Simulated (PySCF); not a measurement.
Frequency calculation, with input and output: C$_{6}$H$_{2}$

System: C$_{6}$H$_{2}$ (1,3,5-hexatriyne).
Method: PBE0/pcSseg-1 displacements along normal modes, gas phase (PySCF 2.14.0).

The input sets isotopic masses.

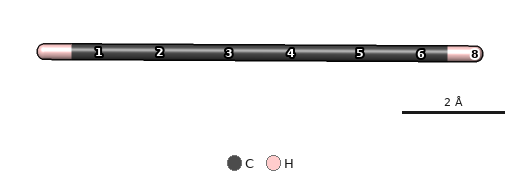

Fig. 1: The structure as given in the input (stick view, seen on its broad side; atoms are numbered from 1 in the order of the input). Bond lengths as drawn: C–C 1.21 to 1.36 Å and C–H 1.07 Å.

Input file:
```
{"job": {"xc": "PBE0", "basis": "pcSseg-1", "grid": 2, "temperatures": [200, 700], "kind": "vib", "mass_numbers": [12, 12, 12, 12, 12, 12, 1, 1]}, "charge": 0, "multiplicity": 1}
C      3.149141     0.131130    -0.800681
C      1.951469     0.082959    -0.643707
C      0.607193     0.028932    -0.467538
C     -0.598137    -0.019519    -0.309557
C     -1.942412    -0.073546    -0.133388
C     -3.140084    -0.121718     0.023585
H      4.206203     0.173629    -0.939179
H     -4.197145    -0.164218     0.162082
```

The first line tells a small driver script what to run in PySCF; the rest is the geometry in Å.

Run on 1 CPU thread, shared host.

Launch command:
```bash
OMP_NUM_THREADS=1 python <driver script> task.json out
```

What the program printed:
```
mode    cm-1    km/mol   phi_rrr   E(+)/cm-1  E(-)/cm-1
  1    113.56     5.02       0.0      21.77      21.77
  2    113.71     5.03       0.1      21.78      21.77
  3    278.07     0.00      -0.3      50.82      50.84
  4    278.23     0.00      -0.1      50.90      50.80
  5    493.05     4.51      -0.0      88.84      88.84
  6    493.15     4.51       0.0      88.85      88.85
  7    567.75     0.00      -0.2     101.83     101.86
  8    567.85     0.00      -0.2     101.87     101.85
  9    641.20     0.00      67.3     117.86     113.02
 10    698.64    90.89      -0.1     129.49     129.50
 11    698.86    90.91      -0.1     129.49     129.50
 12    699.14     0.01      -0.1     129.52     129.36
 13    699.36     0.01       0.6     129.44     129.44
 14   1218.23     3.58      -0.0     219.39     219.40
 15   2126.38     0.00     215.0     390.70     375.23
 16   2243.09     1.35      -0.2     404.05     404.07
 17   2337.10     0.00     318.2     432.59     409.71
 18   3483.99    26.58    1485.6     683.78     577.04
 19   3484.28   282.16    1100.0     669.91     590.89
```

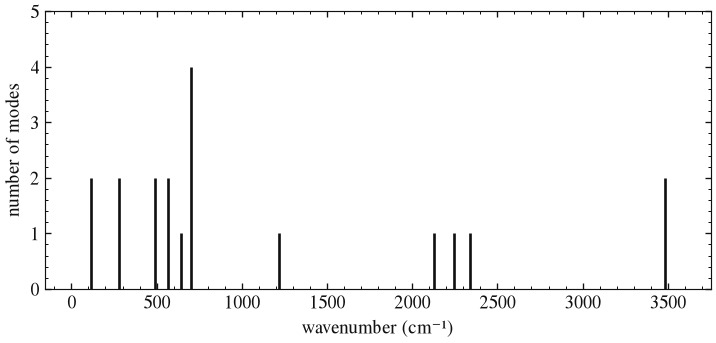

Fig. 2: Harmonic vibrational wavenumbers from the force constants; neighbouring modes closer than 15 cm⁻¹ are counted in one stick. 19 modes from 114 to 3484 cm⁻¹, none imaginary.

Key numbers:

- outcome: converged
- wavenumbers, lowest and highest: 114 and 3484 cm⁻¹
- wall time: 3.8 min
- peak memory: 0.57 GiB

Hardware used: one thread of Arm Neoverse V2. The machine was shared with other jobs.
